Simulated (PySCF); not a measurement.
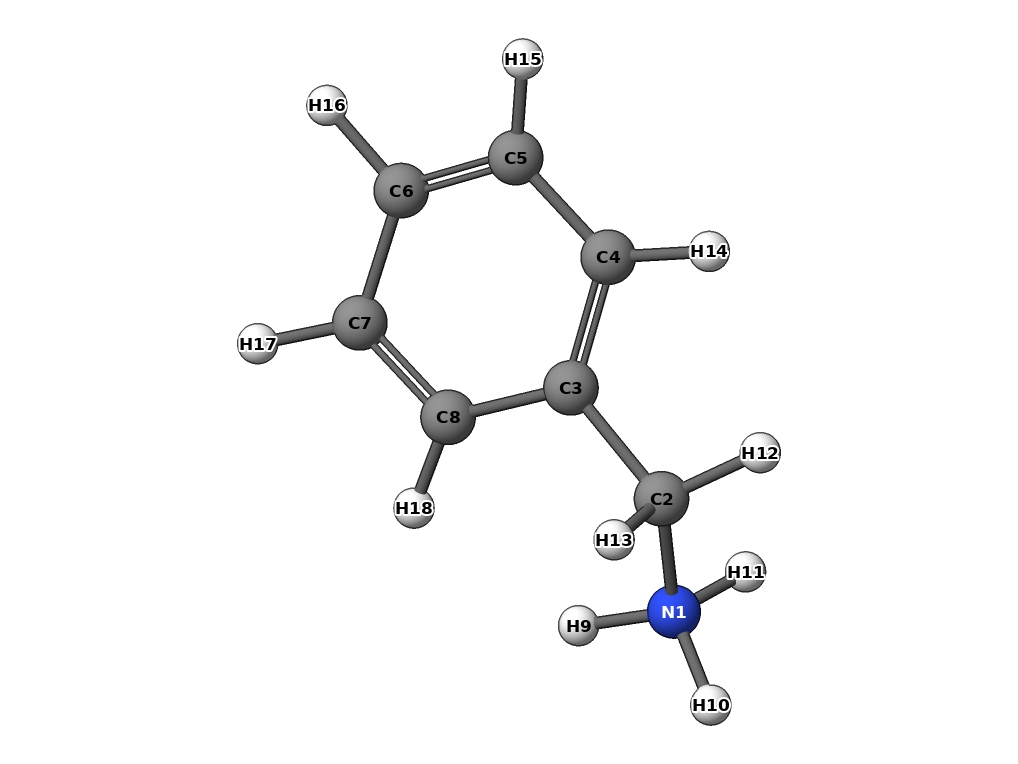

The questions are on isotropic NMR shieldings of the C atoms. State: charge +1, singlet. Geometry: a frame of a GFN2-xTB molecular-dynamics simulation, not a minimum. Properties computed with GIAO PBE0/pcSseg-1 NMR shielding, non-relativistic, gas phase (PySCF 2.14.0).

List the isotropic NMR shieldings of the C atoms.

```
atom  σ (ppm)
  C2    132.9
  C3     59.5
  C4     51.4
  C5     54.6
  C6     36.3
  C7     39.4
  C8     66.0
```

Time and hardware: the PBE0/pcSseg-1 NMR shielding run behind this (18 atoms in its input) took 39 s on one thread of Intel Xeon Platinum 8259CL, with a peak memory of 0.85 GiB. The host was shared with other jobs, which can slow a run.
